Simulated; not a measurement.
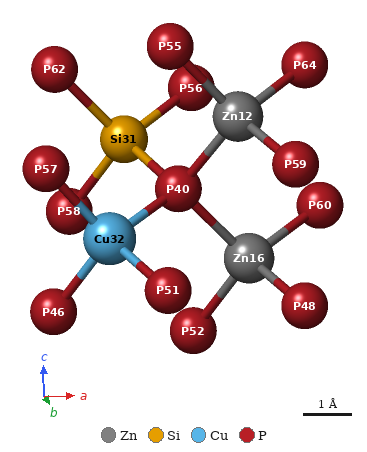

A defect cell of composition Zn₁₆Si₁₅CuP₃₂, before the relaxation. The picture is a ball-and-stick view of the atoms within 4.2 Å of the atom that moves most (axes of the cell of the calculation), seen from a free direction.

Level of theory: DFT, PBEsol, PAW, plane waves.

(plane-wave cutoff 420 eV; k-point mesh 1 × 1 × 1; mesh shifted by (0.25, 0.25, 0.25); collinear spin; atoms relaxed in a fixed cell; force threshold 0.03 eV/Å; at most 80 steps)

```
CELL_PARAMETERS angstrom
10.70463 -0.00005 -0.00001
-0.00005 10.70463 -0.00001
-0.00001 -0.00001 10.44518
ATOMIC_POSITIONS crystal
Zn 0.00161 0.99792 0.00258
Zn 0.99915 0.49588 0.99694
Zn 0.50277 0.00016 0.00059
Zn 0.50196 0.50223 0.99995
Zn 0.99772 0.24903 0.24766
Zn 0.00092 0.75473 0.25013
Zn 0.49875 0.25270 0.24823
Zn 0.49965 0.75184 0.24862
Zn 0.25090 0.00101 0.74938
Zn 0.24650 0.50107 0.74863
Zn 0.75007 0.99890 0.75425
Zn 0.75229 0.50293 0.74945
Zn 0.24773 0.25173 0.49606
Zn 0.25148 0.75047 0.49766
Zn 0.74608 0.24962 0.49958
Zn 0.74986 0.75207 0.50041
Si 0.00389 0.99974 0.50035
Si 0.00132 0.50297 0.49691
Si 0.50200 0.99639 0.50168
Si 0.24751 0.99995 0.24921
Si 0.24799 0.50223 0.25034
Si 0.74820 0.00153 0.24973
Si 0.75031 0.50199 0.24801
Si 0.25013 0.25156 0.99525
Si 0.24789 0.74988 0.00336
Si 0.75171 0.24917 0.99676
Si 0.75062 0.74902 0.99988
Si 0.99687 0.25273 0.74982
Si 0.00003 0.75328 0.75164
Si 0.49970 0.24720 0.74705
Si 0.50049 0.75174 0.75005
Cu 0.49672 0.49942 0.50105
P 0.13423 0.12606 0.12310
P 0.13340 0.62391 0.12491
P 0.62838 0.12376 0.12510
P 0.63658 0.62580 0.12559
P 0.11962 0.12858 0.62477
P 0.11596 0.62614 0.62694
P 0.61490 0.12709 0.62318
P 0.62150 0.62377 0.62348
P 0.36758 0.37403 0.12372
P 0.36741 0.87851 0.12422
P 0.86783 0.37301 0.12501
P 0.86695 0.87488 0.12662
P 0.37625 0.11999 0.37667
P 0.37303 0.61957 0.37326
P 0.87732 0.12099 0.37662
P 0.87401 0.61818 0.37691
P 0.12671 0.38371 0.37437
P 0.12270 0.87859 0.37449
P 0.62490 0.38166 0.37146
P 0.62568 0.88423 0.37596
P 0.12407 0.36537 0.87497
P 0.12426 0.86742 0.87726
P 0.63009 0.37051 0.87318
P 0.62330 0.86816 0.87450
P 0.38164 0.37723 0.62608
P 0.37914 0.87563 0.62486
P 0.87987 0.37442 0.62642
P 0.87908 0.87664 0.62900
P 0.37419 0.13430 0.87678
P 0.37405 0.62914 0.87504
P 0.87174 0.13082 0.87776
P 0.87278 0.63253 0.87637
```

### Predict the outcome.

The energy falls by 0.694 eV per cell of the calculation in 3 geometry steps. Largest force component: 1.2 eV/Å at the start, 0.019 eV/Å at the end. The largest move is that of P40, 0.083 Å roughly along [−2 0 1]. By element the largest moves are P 0.083 Å, Zn 0.072 Å, Cu 0.068 Å, Si 0.068 Å. The cell stays as it was. Among the contacts that change: Si31–P40 2.303 → 2.206 Å, Cu32–P40 2.278 → 2.194 Å, Cu32–P46 2.278 → 2.223 Å, Cu32–P57 2.221 → 2.270 Å. Among the angles between lasting bonds that change: P51–Cu32–P57 110.7° → 106.3°, P40–Si31–P56 109.6° → 113.7°, P40–Cu32–P51 107.5° → 111.4°.

After the run, drawn alike:

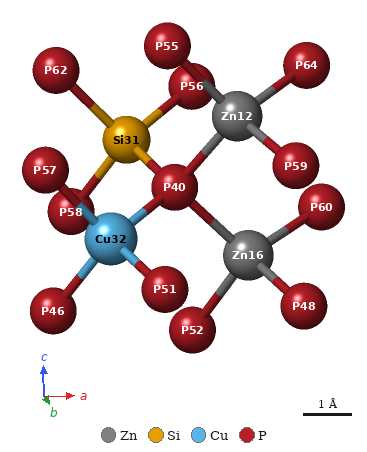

Time and hardware: the PBEsol relaxation behind this (64 atoms in its input) took 10 s of wall time on one NVIDIA GB300 GPU, with 8 threads of Arm Neoverse V2. Launch command: `dft run in.yaml --threads 8 --pin off --max-ram 118750MiB --runs-dir r --events-out ev --progress --plain --backend cuda --devices 0,`. The host was shared with other jobs. The program was a development build.
